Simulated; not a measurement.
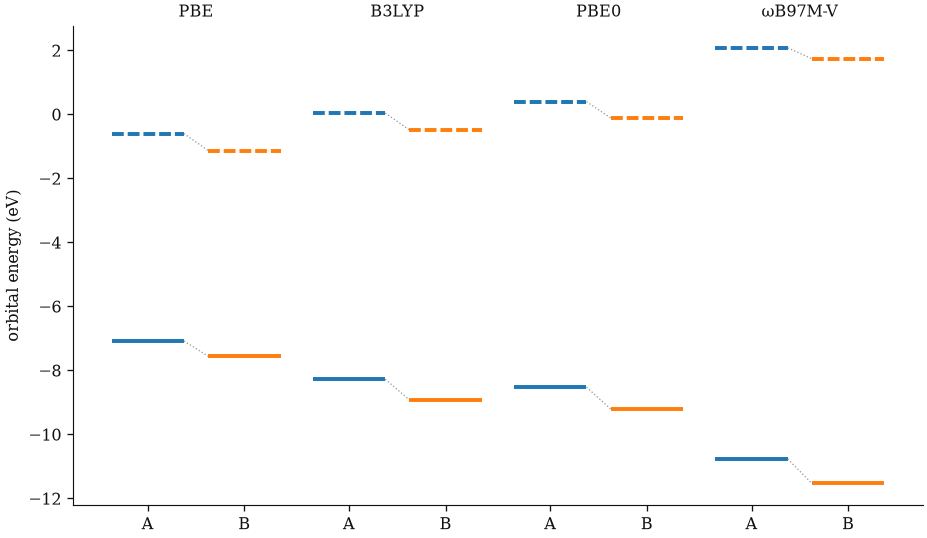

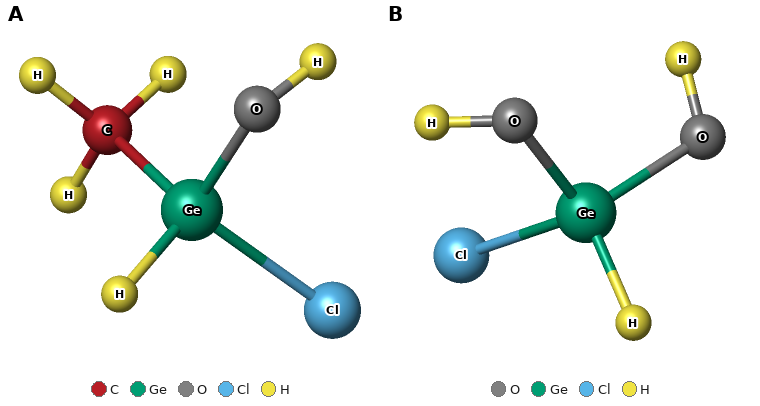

One change: A, CH₅ClGeO (SMILES [CH3][Ge@H]([OH])[Cl]), becomes B, GeH₃O₂Cl (SMILES [OH][GeH]([OH])[Cl]). CH₃ on Ge is replaced by OH. HOMO (solid) and LUMO (dashed) computed in def2-TZVPP at PBE0-D4/def2-TZVP geometries, both minima by their frequencies, gas phase. Empty levels above zero depend strongly on the basis.

What does the change do to HOMO and LUMO?

PBE: the HOMO falls by 0.47 eV, the LUMO falls by 0.53 eV, and the separation goes from 6.48 to 6.42 eV. B3LYP: the HOMO falls by 0.64 eV, the LUMO falls by 0.53 eV, and the separation goes from 8.32 to 8.43 eV. PBE0: the HOMO falls by 0.68 eV, the LUMO falls by 0.51 eV, and the separation goes from 8.92 to 9.09 eV. ωB97M-V: the HOMO falls by 0.77 eV, the LUMO falls by 0.34 eV, and the separation goes from 12.84 to 13.27 eV.

Do the functionals agree on the effect?

They agree on the direction for both levels; the HOMO shift lies between −0.77 and −0.47 eV and the LUMO shift between −0.53 and −0.34 eV, while the separations themselves differ by up to 6.8 eV between functionals.
